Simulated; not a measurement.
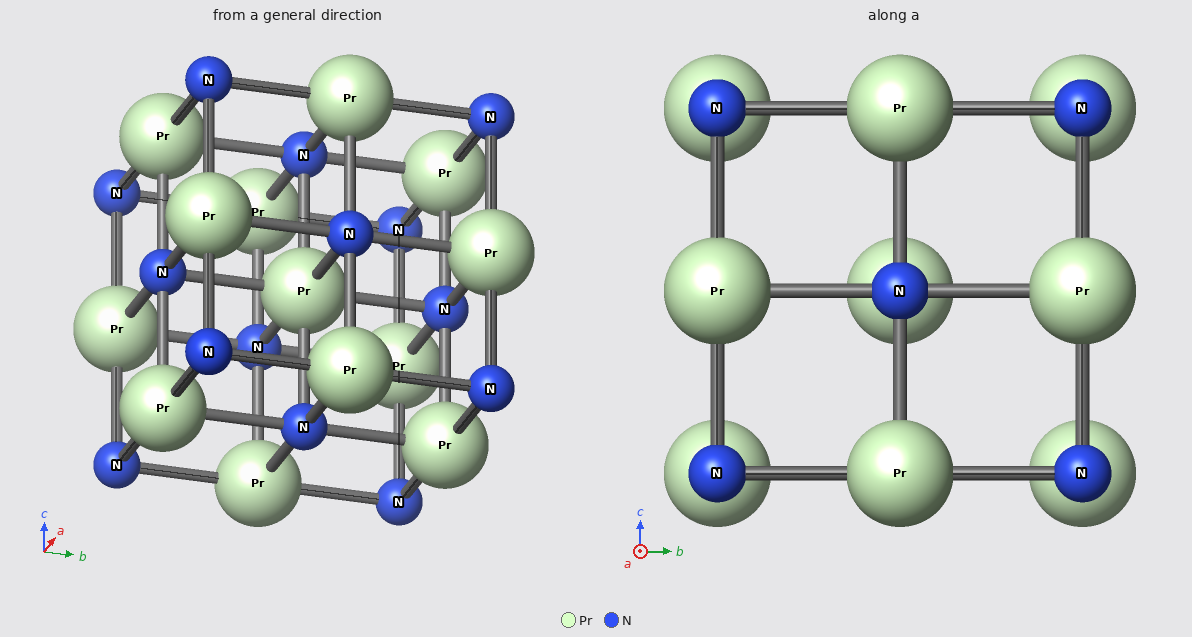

Shown here is a ball-and-stick view of the crystal, taken from a general direction and along the a axis. One conventional unit cell is framed, with atoms on its boundary repeated.

Treated as bonds: N–Pr up to 3.21 Å (cut-off distances).

Q: Count the atoms and give the formula.

A: PrN. The cell holds 4 Pr, 4 N, counting shared atoms by their share.

Q: State the lattice type.

A: Face-centred cubic.

Q: Space group?

A: Fm-3m (No. 225), with Pr on 4b and N on 4a.

Q: To which structure type does it belong?

A: Rock salt (NaCl type).

Q: What is Pr bonded to?

A: Each Pr has six N in an octahedral arrangement.

Q: How do the bonded atoms link up through the crystal?

A: The bonds build a three-dimensional framework.

Provenance: a structure type known for this compound. The cell was then strained or its atoms displaced on purpose. A calculation with the program used it as input.

Run time: the PBE single point behind this (2 atoms in its input) took 7.4 s of wall time on 2 threads of AMD EPYC 9R45 (Zen 5), with a peak memory of 0.52 GiB. The host was shared, and the program was a development build.
